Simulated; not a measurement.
# GaH3 (SMILES [H][Ga]([H])[H]): revPBE/STO-3G

Aim: the electronic atomisation energy of GaH3 at revPBE/STO-3G, from 3 runs. 

Program for the calculation: unnamed code.

**1. Starting point**

The species is GaH3 (4 atoms), meant as a singlet with charge 0. SMILES: `[H][Ga]([H])[H]`. Geometry: a GFN2-xTB relaxation, a rough one for these elements and not checked as a minimum.

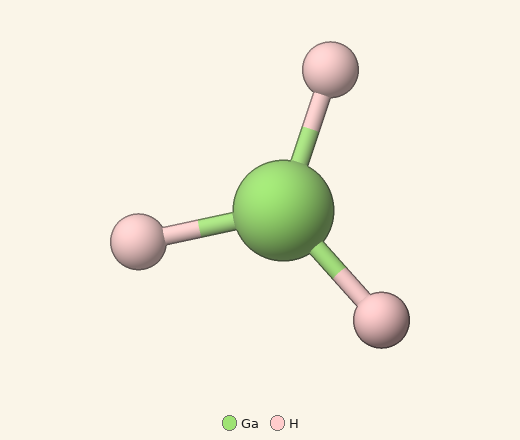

The structure, seen from a chosen angle (gallium green, hydrogen pink).

**2. The energy at revPBE/STO-3G**

Input file in.yaml:

```yaml
crystal:
  periodic: [false, false, false]
  atoms:
    - {symbol: Ga, position_ang: [-0.000160, 0.000060, 0.001280]}
    - {symbol: H, position_ang: [1.566090, -0.029140, 0.013370]}
    - {symbol: H, position_ang: [-0.757820, 1.371010, -0.018620]}
    - {symbol: H, position_ang: [-0.808110, -1.341930, 0.003970]}
basis:
  gaussian:
    orbitals: STO-3G
magnetization:
  spin_polarized: false
hamiltonian:
  xc: {name: revPBE}
accuracy: high
```

On the command line:

```sh
dft run in.yaml --threads 1 --pin off --max-ram 2610MiB --events-out events.jsonl --progress --plain --runs-dir runs
```

Standard output:

```text
Warning: RAYON_NUM_THREADS=1 ignored (pool sized by the plan → 1); use --threads N
Functional definition: revPBE
  name "revPBE"
  parameter kappa = 1.245
  parameter beta = 0.06672455060314922
  exchange = pbe_x(kappa = kappa, mu = beta*pi^2/3)
  correlation = pbe_c(beta = beta)
262 factors; integrals over basis functions are off by at most 5.8e-9 eV
mean field evaluation 1: about -51207.9256 eV, gradient 2.7e2 eV
mean field evaluation 2: about -51756.1140 eV, gradient 7.0e1 eV
mean field evaluation 4: about -51188.2487 eV, gradient 2.2e2 eV
mean field evaluation 8: about -51796.9131 eV, gradient 3.6e1 eV
mean field evaluation 16: about -51805.7523 eV, gradient 9.7e-2 eV
mean field evaluation 32: about -51805.7512 eV, gradient 8.9e-6 eV
mean field evaluation 64: about -51805.7512 eV, gradient 1.0e-5 eV
mean field evaluation 96: about -51798.1721 eV, gradient 4.8e1 eV
mean field evaluation 128: about -51805.7512 eV, gradient 2.2e-8 eV
mean field -51805.75124467 eV, -1903.8262430423 hartree, gradient 1.1e-8 eV, S^2 0.000000; 6 other end points of the search recorded, 0 dependent functions left out
reference -51805.75124685 eV, -1903.8262431223 hartree; 17, 17 occupied and 4, 4 virtual orbitals, 262 factors
Total energy: -51805.75124685 eV, -1903.8262431223 hartree
```

It took 8.1 s on 1 thread of Arm Neoverse V1, shared host.

**3. The Ga atom at the same level**

Input file in.yaml:

```yaml
crystal:
  periodic: [false, false, false]
  atoms:
    - symbol: Ga
      position_ang: [0.000000, 0.000000, 0.000000]
basis:
  gaussian:
    orbitals: STO-3G
magnetization:
  spin_polarized: true
  initial_magnetization: 1
hamiltonian:
  xc: {name: revPBE}
accuracy: high
```

Run the same way, it converges to -1901.95518 Eh (log not shown).

**4. The H atom, same level**

Input file input.yaml:

```yaml
crystal:
  periodic: [false, false, false]
  atoms:
    - {symbol: H, position_ang: [0.000000, 0.000000, 0.000000]}
basis:
  gaussian:
    orbitals: STO-3G
total_charge: 0
accuracy: high
hamiltonian:
  xc: {name: revPBE}
magnetization:
  spin_polarized: true
  initial_magnetization: 1
```

Run the same way, it converges to -0.47010 Eh (log not shown).

**5. What came out**

At revPBE/STO-3G:

| quantity | value |
| --- | --- |
| molecule: total energy | -1903.82624 Eh |
| Ga atom: total energy | -1901.95518 Eh |
| Ga atom: ⟨S²⟩ | 1.598 |
| H atom: total energy | -0.47010 Eh |
| H atom: ⟨S²⟩ | 0.750 |
| electronic atomisation energy | 12.538 eV |

In words: Taking the molecule apart into free atoms costs 12.54 eV (1210 kJ/mol), before zero-point energy and without spin-orbit coupling. In a minimal basis such a difference can be off by several eV, whatever the method. ⟨S²⟩ (Ga atom) is 1.60 where a pure doublet has 0.75: the reference is spin-contaminated.
